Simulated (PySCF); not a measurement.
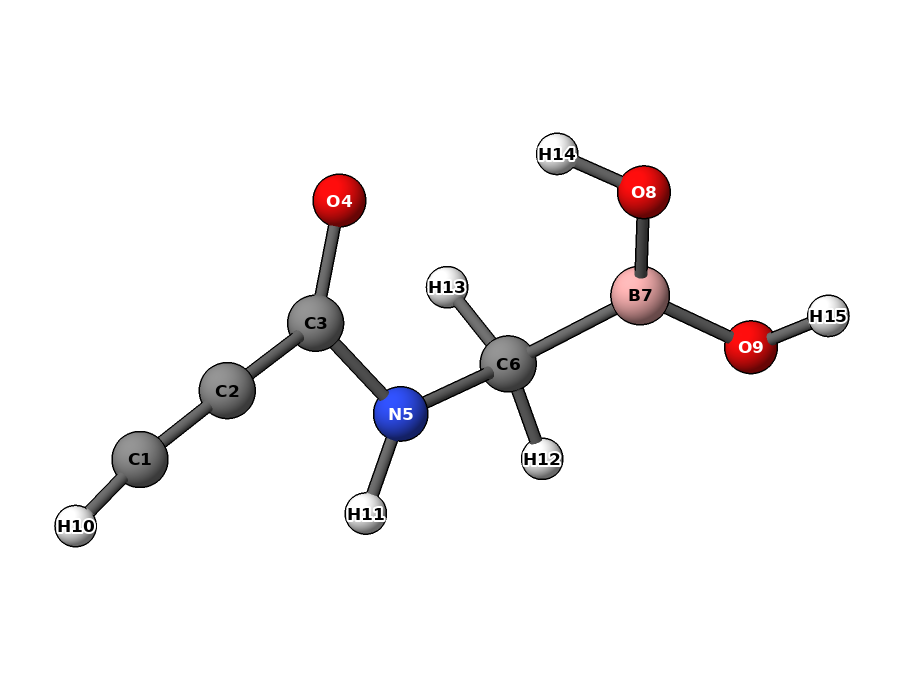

The questions are on isotropic NMR shieldings of the C atoms. Geometry: a frame of a GFN2-xTB molecular-dynamics simulation, not a minimum. Properties computed with GIAO PBE0/pcSseg-1 NMR shielding, non-relativistic, gas phase (PySCF 2.14.0).

### Which C atom is the most shielded (lowest chemical shift)?

C6 (141.3 ppm).

### Which C atom is the least shielded (highest chemical shift)?

C3 (25.7 ppm).

### How wide is the range of C shifts?

115.6 ppm.

List the isotropic NMR shieldings of the C atoms.

```
atom  σ (ppm)
  C1     99.1
  C2    102.3
  C3     25.7
  C6    141.3
```

Timing: the PBE0/pcSseg-1 NMR shielding run behind this (15 atoms in its input) needed 91 s of wall time on one thread (processor not recorded).
